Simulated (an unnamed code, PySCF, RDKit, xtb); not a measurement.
# KBNH3: from the formula to a structure, part 2 of 2

Task: start from the formula KBNH3, draw up candidate structures, narrow them down in stages, and characterise the one that lies lowest at 298.15 K.

xtb, the unnamed code and PySCF; isolated molecules.

**12. Density, orbitals and dipole (PBE0/def2-TZVPD)**

Contents of input.yaml:

```yaml
crystal:
  periodic: [false, false, false]
  atoms:
    - {symbol: B, position_ang: [-0.854444, 0.393408, 0.032074]}
    - {symbol: K, position_ang: [1.852921, -0.084141, 0.945009]}
    - {symbol: N, position_ang: [-0.521867, -0.708553, 0.784593]}
    - {symbol: H, position_ang: [-1.325173, -1.311659, 0.971187]}
    - {symbol: H, position_ang: [0.057444, 1.209260, -0.260397]}
    - {symbol: H, position_ang: [-1.954750, 0.697455, -0.406017]}
basis:
  gaussian:
    orbitals: def2-TZVPD
hamiltonian:
  xc: pbe0
output: {forces: true, orbitals: {seedname: orbitals}}
```

Launch:

```console
dft run input.yaml --threads 1 --pin off --max-ram 2610MiB --events-out events.jsonl --progress --plain --runs-dir runs
```

The log of the run (excerpt; [...] marks lines left out):

```text
Warning: RAYON_NUM_THREADS=1 ignored (pool sized by the plan → 1); use --threads N
Functional definition: PBE0
  name "PBE0"
[...]
872 factors; their error is unknown
[...]
mean field -18534.34340717 eV, -681.1245571842 hartree, gradient 1.4e-5 eV, S^2 0.000000; 0 other end points of the search recorded, 0 dependent functions left out
[...]
reference -18534.34345186 eV, -681.1245588267 hartree; 17, 17 occupied and 120, 120 virtual orbitals, 872 factors
Total energy: -18534.34345186 eV, -681.1245588267 hartree
Atom 0 at    -0.854444     0.393408     0.032074 Å, force     0.004534     0.024926    -0.014276 eV/Å
Atom 1 at     1.852921    -0.084141     0.945009 Å, force    -0.069613    -0.009058    -0.010486 eV/Å
Atom 2 at    -0.521867    -0.708553     0.784593 Å, force    -0.259878    -0.013642    -0.051037 eV/Å
Atom 3 at    -1.325173    -1.311659     0.971187 Å, force     0.262173     0.182671    -0.052097 eV/Å
Atom 4 at     0.057444     1.209260    -0.260397 Å, force    -0.134234    -0.131903     0.050496 eV/Å
Atom 5 at    -1.954750     0.697455    -0.406017 Å, force     0.197017    -0.052995     0.077400 eV/Å
Dipole moment:     1.689505    -0.031033     0.405929 e Å
```

Wall time 5.7 s (1 thread of Arm Neoverse V1, shared host).

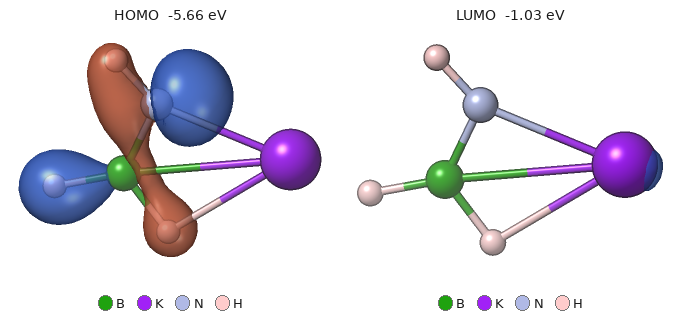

Frontier orbitals of this run, surfaces at ±0.2 Å^-3/2.

**13. Frequencies after a tight-binding relaxation (GFN2-xTB)**

Contents of start.xyz:

```xyz
6
c809
B     -0.854444     0.393408     0.032074
K      1.852921    -0.084141     0.945009
N     -0.521867    -0.708553     0.784593
H     -1.325173    -1.311659     0.971187
H      0.057444     1.209260    -0.260397
H     -1.954750     0.697455    -0.406017
```

Launch:

```console
xtb start.xyz --gfn 2 --ohess tight
```

The log of the run (excerpt; [...] marks lines left out):

```text
* xtb version 6.7.1
[...]
          :  # basis functions                  15          :
[...]
          :  # electrons                        12          :
[...]
          :  Hamiltonian                  GFN2-xTB          :
[...]
          :  net charge                          0          :
          :  unpaired electrons                  0          :
[...]
   *** convergence criteria satisfied after 17 iterations ***
[...]
   *** GEOMETRY OPTIMIZATION CONVERGED AFTER 7 ITERATIONS ***
[...]
   *** convergence criteria satisfied after 3 iterations ***
[...]
         ::                     SUMMARY                     ::
         :::::::::::::::::::::::::::::::::::::::::::::::::::::
         :: total energy              -5.888672051788 Eh    ::
         :: gradient norm              0.000503683550 Eh/a0 ::
         :: HOMO-LUMO gap              1.231227177256 eV    ::
         ::.................................................::
         :: SCC energy                -5.955274063003 Eh    ::
         :: -> isotropic ES            0.101713520094 Eh    ::
         :: -> anisotropic ES          0.006429469150 Eh    ::
         :: -> anisotropic XC          0.002443798455 Eh    ::
         :: -> dispersion             -0.002603198681 Eh    ::
         :: repulsion energy           0.066602011215 Eh    ::
         :: add. restraining           0.000000000000 Eh    ::
         :: total charge               0.000000000000 e     ::
         :::::::::::::::::::::::::::::::::::::::::::::::::::::
[...]
         6        2.0000           -0.3051551              -8.3037 (HOMO)
         7                         -0.2599084              -7.0725 (LUMO)
[...]
     #   Z          covCN         q      C6AA      α(0)
     1   5          3.483     0.249    17.608     6.977
     2  19          2.273     0.630   154.841    39.425
     3   7          2.389    -0.563    35.507     8.848
     4   1          0.878     0.101     1.787     2.093
     5   1          1.682    -0.228    13.054     5.640
     6   1          0.932    -0.189    10.033     4.953
[...]
          | TOTAL ENERGY               -5.888672051788 Eh   |
          | TOTAL ENTHALPY             -5.849229409486 Eh   |
          | TOTAL FREE ENERGY          -5.882042014116 Eh   |
          | GRADIENT NORM               0.000503691216 Eh/α |
[...]
```

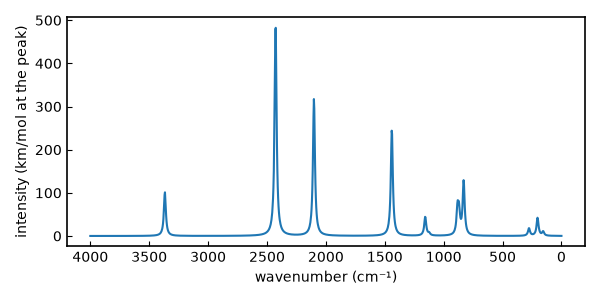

Harmonic infrared spectrum, unscaled, lines broadened by 10 cm⁻¹.

**14. Electronic excitations (TD-CAM-B3LYP/def2-SVPD)**

An in-house driver calls PySCF's response routines at TD-CAM-B3LYP/def2-SVPD; it has no typed input.

The log of the run:

```text
coarse grid: 6424 points
cycle   1  E = -681.1155954147  dE = -3.462e-02  |g| = 6.056e-01  |ddm| = 2.635e+00
cycle   2  E = -681.0076527824  dE =  1.079e-01  |g| = 9.169e-01  |ddm| = 1.664e+00
cycle   3  E = -681.2127402391  dE = -2.051e-01  |g| = 5.223e-02  |ddm| = 8.312e-01
cycle   4  E = -681.2135308787  dE = -7.906e-04  |g| = 2.318e-02  |ddm| = 1.534e-01
cycle   5  E = -681.2136983451  dE = -1.675e-04  |g| = 3.112e-03  |ddm| = 4.857e-02
cycle   6  E = -681.2137046356  dE = -6.290e-06  |g| = 9.328e-04  |ddm| = 1.319e-02
final grid: 51000 points
cycle   7  E = -681.2161020924  dE = -8.950e-06  |g| = 1.930e-03  |ddm| = 1.916e-02
cycle   8  E = -681.2161013656  dE =  7.267e-07  |g| = 2.699e-03  |ddm| = 4.934e-03
cycle   9  E = -681.2161029741  dE = -1.609e-06  |g| = 1.125e-04  |ddm| = 2.616e-03
cycle  10  E = -681.2161029818  dE = -7.685e-09  |g| = 3.088e-05  |ddm| = 4.551e-04
cycle  11  E = -681.2161029826  dE = -7.310e-10  |g| = 9.237e-06  |ddm| = 1.320e-04
converged SCF energy = -681.2161029826

Static polarisability (au): isotropic 42.094, principal 33.629 43.890 48.763

Singlet excitations
state   eV       nm        f      main configurations
  1   4.0823    303.7   0.01781   H->L 0.91
  2   4.3432    285.5   0.01480   H-1->L 0.90
  3   5.2336    236.9   0.00262   H->L+1 0.85, H->L+8 0.09
  4   5.3446    232.0   0.01882   H->L+2 0.85
  5   5.6078    221.1   0.00845   H-1->L+2 0.80, H-1->L+3 0.13
  6   5.6113    221.0   0.00195   H-1->L+1 0.46, H->L+3 0.45
  7   5.6550    219.2   0.01792   H-1->L+1 0.48, H->L+3 0.37
  8   5.8868    210.6   0.00965   H->L+8 0.46, H-1->L+3 0.37

Triplet excitations (Tamm-Dancoff, eV): 4.0008 4.3198 4.8644
```

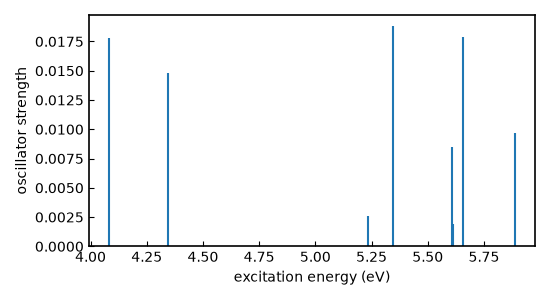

Vertical excitations as sticks.

The roots found:

```tsv
excited state	energy (eV)	strength
1	4.082	0.0178
2	4.343	0.0148
3	5.234	0.0026
4	5.345	0.0188
5	5.608	0.0084
6	5.611	0.0019
7	5.655	0.0179
8	5.887	0.0097
```

**15. NMR shieldings (GIAO PBE0/pcSseg-1)**

An in-house driver calls PySCF's response routines at GIAO PBE0/pcSseg-1; it has no typed input.

The log of the run:

```text
coarse grid: 6424 points
cycle   1  E = -680.9225523046  dE = -4.081e-02  |g| = 6.080e-01  |ddm| = 2.038e+00
cycle   2  E = -680.5289479882  dE =  3.936e-01  |g| = 1.323e+00  |ddm| = 1.822e+00
cycle   3  E = -681.0173840735  dE = -4.884e-01  |g| = 1.166e-01  |ddm| = 1.428e+00
cycle   4  E = -681.0203778031  dE = -2.994e-03  |g| = 6.146e-02  |ddm| = 1.574e-01
cycle   5  E = -681.0214572334  dE = -1.079e-03  |g| = 6.763e-03  |ddm| = 5.713e-02
cycle   6  E = -681.0214723763  dE = -1.514e-05  |g| = 1.521e-03  |ddm| = 1.005e-02
cycle   7  E = -681.0214730841  dE = -7.078e-07  |g| = 2.043e-04  |ddm| = 2.446e-03
final grid: 51000 points
cycle   8  E = -681.0216420694  dE = -1.139e-05  |g| = 5.306e-03  |ddm| = 1.050e-02
cycle   9  E = -681.0216308923  dE =  1.118e-05  |g| = 8.789e-03  |ddm| = 1.082e-02
cycle  10  E = -681.0216479441  dE = -1.705e-05  |g| = 9.707e-04  |ddm| = 6.930e-03
cycle  11  E = -681.0216481777  dE = -2.336e-07  |g| = 1.483e-04  |ddm| = 8.497e-04
cycle  12  E = -681.0216481839  dE = -6.192e-09  |g| = 1.830e-05  |ddm| = 1.390e-04
cycle  13  E = -681.0216481840  dE = -6.503e-11  |g| = 5.288e-06  |ddm| = 2.077e-05
converged SCF energy = -681.0216481840

GIAO shielding tensors (ppm)
atom      isotropic    diamagn.    paramagn.     s11        s22        s33       span
  0 B       68.125     195.489    -127.365      7.182     92.156    105.037     97.855
  1 K     1256.537    1327.633     -71.096   1211.258   1263.172   1295.180     83.922
  2 N       27.509     316.223    -288.715   -169.119     16.786    234.859    403.979
  3 H       25.071      30.195      -5.123     23.325     25.669     26.220      2.895
  4 H       26.377      31.278      -4.901     23.979     25.771     29.381      5.403
  5 H       26.104      29.431      -3.327     24.150     25.582     28.581      4.431
```

Isotropic shieldings (absolute, not shifts):

```tsv
atoms	shielding (ppm)
B1	68.1
K2	1256.5
N3	27.5
H4	25.07
H5	26.38
H6	26.10
```

**16. The cation at the same geometry (PBE0/def2-TZVPD)**

Contents of input.yaml:

```yaml
crystal:
  periodic: [false, false, false]
  atoms:
    - {symbol: B, position_ang: [-0.854444, 0.393408, 0.032074]}
    - {symbol: K, position_ang: [1.852921, -0.084141, 0.945009]}
    - {symbol: "N", position_ang: [-0.521867, -0.708553, 0.784593]}
    - {symbol: H, position_ang: [-1.325173, -1.311659, 0.971187]}
    - {symbol: H, position_ang: [0.057444, 1.209260, -0.260397]}
    - {symbol: H, position_ang: [-1.954750, 0.697455, -0.406017]}
basis:
  gaussian: {orbitals: def2-TZVPD}
total_charge: 1
magnetization: {spin_polarized: true, initial_magnetization: 1}
hamiltonian: {xc: {name: PBE0}}
```

Launch:

```console
dft run input.yaml --threads 1 --pin off --max-ram 2610MiB --events-out events.jsonl --progress --plain --runs-dir runs
```

The log of the run:

```text
Warning: RAYON_NUM_THREADS=1 ignored (pool sized by the plan → 1); use --threads N
[... 2 set-up lines as earlier in the session ...]
  parameter a = 0.25
  parameter kappa = 0.804
  parameter beta = 0.06672455060314922
  exchange = (1 - a)*pbe_x(kappa = kappa, mu = beta*pi^2/3) + a*exact_x
  correlation = pbe_c(beta = beta)
872 factors; their error is unknown
mean field evaluation 1: about -18505.5279 eV, gradient 7.0e1 eV
mean field evaluation 2: about -18428.9011 eV, gradient 1.1e2 eV
mean field evaluation 4: about -18525.2185 eV, gradient 1.4e1 eV
mean field evaluation 8: about -18526.3849 eV, gradient 4.9e-1 eV
mean field evaluation 16: about -18526.4692 eV, gradient 4.8e-4 eV
mean field evaluation 32: about -18526.4692 eV, gradient 8.7e-6 eV
mean field -18526.46919599 eV, -680.8351852608 hartree, gradient 8.7e-6 eV, S^2 0.759330; 2 other end points of the search recorded, 0 dependent functions left out
reference -18526.46923253 eV, -680.8351866034 hartree; 17, 16 occupied and 120, 121 virtual orbitals, 872 factors
Total energy: -18526.46923253 eV, -680.8351866034 hartree
```

It took 21 s on 1 thread of Arm Neoverse V1, shared host.

Difference from the parent: 7.87 eV.

**17. The anion at the same geometry (PBE0/def2-TZVPD)**

Changes to input.yaml since step 16:

```diff
@@ -11,4 +11,5 @@
   gaussian: {orbitals: def2-TZVPD}
-total_charge: 1
+total_charge: -1
 magnetization: {spin_polarized: true, initial_magnetization: 1}
 hamiltonian: {xc: {name: PBE0}}
+scf: {lower_state_search: "off"}
```

Launch:

```console
dft run input.yaml --threads 1 --pin off --max-ram 2610MiB --events-out events.jsonl --progress --plain --runs-dir runs
```

The log of the run (excerpt; [...] marks lines left out):

```text
Warning: RAYON_NUM_THREADS=1 ignored (pool sized by the plan → 1); use --threads N
[... 2 set-up lines as earlier in the session ...]
[...]
872 factors; their error is unknown
[...]
mean field -18534.74090451 eV, -681.1391649423 hartree, gradient 9.2e-6 eV, S^2 0.750027; 0 other end points of the search recorded, 0 dependent functions left out
reference -18534.74096667 eV, -681.1391672265 hartree; 18, 17 occupied and 119, 120 virtual orbitals, 872 factors
Total energy: -18534.74096667 eV, -681.1391672265 hartree
Checks for a lower state left out: stability, starts, cluster_reference, orbital_swaps, neighbouring_geometries, increment
```

It took 5.4 s on 1 thread of Arm Neoverse V1, shared host.

Parent less the species with the added electron: 0.40 eV.

**18. The triplet at the same geometry (PBE0/def2-TZVPD)**

Contents of input.yaml:

```yaml
crystal:
  periodic: [false, false, false]
  atoms:
    - {symbol: B, position_ang: [-0.854444, 0.393408, 0.032074]}
    - {symbol: K, position_ang: [1.852921, -0.084141, 0.945009]}
    - {symbol: N, position_ang: [-0.521867, -0.708553, 0.784593]}
    - {symbol: H, position_ang: [-1.325173, -1.311659, 0.971187]}
    - {symbol: H, position_ang: [0.057444, 1.209260, -0.260397]}
    - {symbol: H, position_ang: [-1.954750, 0.697455, -0.406017]}
basis:
  gaussian:
    orbitals: def2-TZVPD
magnetization:
  spin_polarized: true
  initial_magnetization: 2
hamiltonian:
  xc: pbe0
```

Launch:

```console
dft run input.yaml --threads 1 --pin off --max-ram 2610MiB --events-out events.jsonl --progress --plain --runs-dir runs
```

The log of the run (excerpt; [...] marks lines left out):

```text
Warning: RAYON_NUM_THREADS=1 ignored (pool sized by the plan → 1); use --threads N
[... 7 set-up lines as earlier in the session ...]
872 factors; their error is unknown
mean field evaluation 1: about -18518.9096 eV, gradient 4.6e1 eV
mean field evaluation 2: about -18431.5576 eV, gradient 9.8e1 eV
mean field evaluation 4: about -18528.1666 eV, gradient 1.4e1 eV
mean field evaluation 8: about -18530.0917 eV, gradient 1.3e0 eV
mean field evaluation 16: about -18530.1919 eV, gradient 2.3e-3 eV
mean field evaluation 32: about -18530.1919 eV, gradient 3.6e-5 eV
mean field evaluation 64: about -18530.0590 eV, gradient 3.7e0 eV
mean field -18530.19186138 eV, -680.9719906907 hartree, gradient 9.4e-6 eV, S^2 2.009359; 8 other end points of the search recorded, 0 dependent functions left out
reference -18530.19191577 eV, -680.9719926895 hartree; 18, 16 occupied and 119, 121 virtual orbitals, 872 factors
Total energy: -18530.19191577 eV, -680.9719926895 hartree
```

Run time: 33 s. Hardware: 1 thread of Arm Neoverse V1, shared host; peak memory 0.41 GiB.

It lies 4.15 eV above the singlet.

**19. Stability of the closed-shell solution (PBE0/def2-SVP)**

Contents of mol.xyz:

```xyz
6
BH3KN
B     -0.854444     0.393408     0.032074
K      1.852921    -0.084141     0.945009
N     -0.521867    -0.708553     0.784593
H     -1.325173    -1.311659     0.971187
H      0.057444     1.209260    -0.260397
H     -1.954750     0.697455    -0.406017
```

Contents of run.py:

```python
# BH3KN
from pyscf import gto, dft

mol = gto.M(
    atom='mol.xyz',
    charge=0,
    max_memory=1860,
    basis='def2-svp',
    spin=0,
    verbose=3,
)

ks = dft.RKS(mol)
ks.xc = 'pbe0'
ks = ks.density_fit(auxbasis='def2-universal-jkfit')
ks.grids.level = 3
ks.max_cycle = 100
ks.kernel()
if not ks.converged:
    ks = ks.newton().run(ks.mo_coeff, ks.mo_occ)

e_final = ks.e_tot
print(f'total energy: {e_final:.8f} hartree')
mo_i, mo_e, stable_i, stable_e = ks.stability(internal=True, external=True, return_status=True)
print('stable: internal', stable_i, 'external', stable_e)
```

Launch:

```console
OMP_NUM_THREADS=1 python run.py
```

The log of the run:

```text
converged SCF energy = -680.953987499974
total energy: -680.95398750 hartree
<class 'pyscf.df.df_jk.DFRKS'> wavefunction is stable in the internal stability analysis
<class 'pyscf.df.df_jk.DFRKS'> wavefunction is stable in the real -> complex stability analysis
<class 'pyscf.df.df_jk.DFRKS'> wavefunction is stable in the RHF/RKS -> UHF/UKS stability analysis
stable: internal True external True
```

**20. Summary of results**

This closing draws on all 2 parts.

```
                                                        quantity                                                                   value
                                          lowest structure found                                       [H]1[BH]2[NH][K]12 ‡, singlet, Cs
                                                   next finalist                            N[BH][K], singlet, 41.2 kcal/mol higher in G
                       share at equilibrium, among the finalists                                                                 100.0 %
                                                          funnel  16 starts, 7 minima at GFN2-xTB, 8 screening runs, 3 relaxed, 2 ranked
harmonic wavenumbers, lowest and highest (B3LYP-D3(BJ)/def2-SVP)                                                       269 and 3510 cm⁻¹
                             rotational constants, same geometry                                               1.068, 0.146, 0.1284 cm⁻¹
                                 dipole moment (PBE0/def2-TZVPD)                                                                  8.35 D
                                   HOMO energy (PBE0/def2-TZVPD)                                                                -5.66 eV
                                   LUMO energy (PBE0/def2-TZVPD)                                                                -1.03 eV
                                 HOMO–LUMO gap (PBE0/def2-TZVPD)                                                                 4.63 eV
                      lowest excitation (TD-CAM-B3LYP/def2-SVPD)                                                     4.08 eV (f = 0.018)
             lowest triplet excitation, same level, Tamm-Dancoff                                                                 4.00 eV
                                      vertical ionisation energy                                                                 7.87 eV
                                      vertical electron affinity                                                                 0.40 eV
                                   vertical triplet less singlet                                                                +4.15 eV
```

In words: The lowest structure found is `[H]1[BH]2[NH][K]12` ‡. The margin of 41.2 kcal/mol over the next finalist is beyond the usual error of the last level; it says nothing of structures that weren't ranked. HF/STO-3G, r2SCAN-D4/def2-SVP, B3LYP-D3(BJ)/def2-SVP, HF/def2-TZVPP and MP2/def2-TZVPP already put its bonding pattern lowest among the structures in one piece; GFN2-xTB favours the singlet [BH][NH].[KH] ‡ (c732, not a finalist). The search is not exhaustive (a finite list of starts, one conformer a finalist), so a lower isomer can't be ruled out. Patterns outside the rules of the enumeration were met only by chance. Bonds to the alkali or alkaline-earth atom are largely ionic, and its place along soft bends is ill-defined.

‡ marks the bonded skeleton alone, with all bonds drawn single: no Lewis structure was assigned that passes a check against the bond lengths.
